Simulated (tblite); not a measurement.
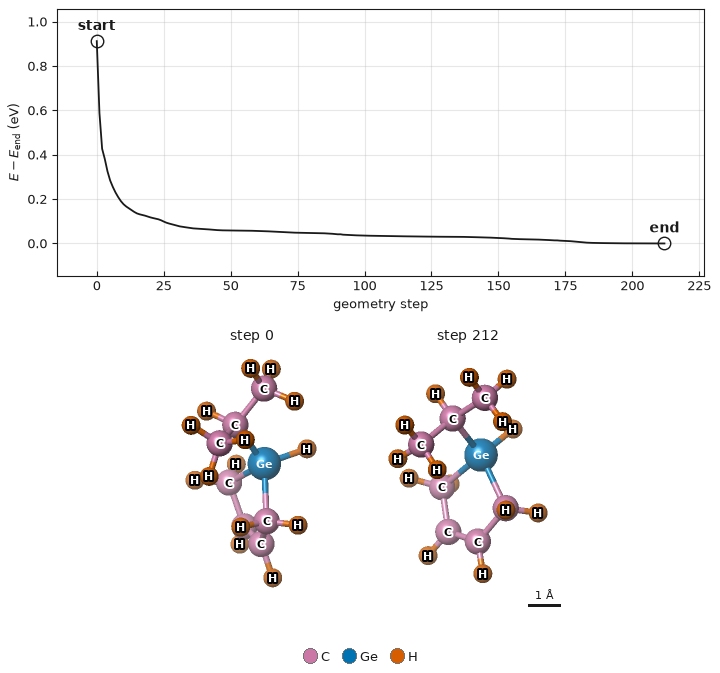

First and last geometry of a relaxation of C7H14Ge, with the history of the run. A ball-and-stick model, seen from a free direction.

Level of theory: GFN2-xTB geometry optimisation, gas phase in tblite 0.8.0. 

What do the curves and the structures tell?

Answer. It converged. An H atom moves most after the best rigid fit: 1.65 Å. By element the largest moves are H 1.65 Å, C 0.90 Å, Ge 0.40 Å. Near-neighbour distances that change, for instance: C–Ge 1.929 → 2.015 Å, C–H 1.144 → 1.082 Å, C–C 1.274 → 1.322 Å, C–H 1.131 → 1.089 Å. Among the angles between lasting bonds that change: Ge–C–C 97.3° → 103.3°, Ge–C–H 106.9° → 112.4°, C–Ge–H 115.0° → 109.7°. Among other motions, torsion angles change about C–Ge by about 50°, C–Ge by about 35°, C–Ge by about 35°. The energy falls by 0.912 eV in 212 geometry steps. The run took 1.9 s on 1 thread of Arm Neoverse V1, on a shared host.
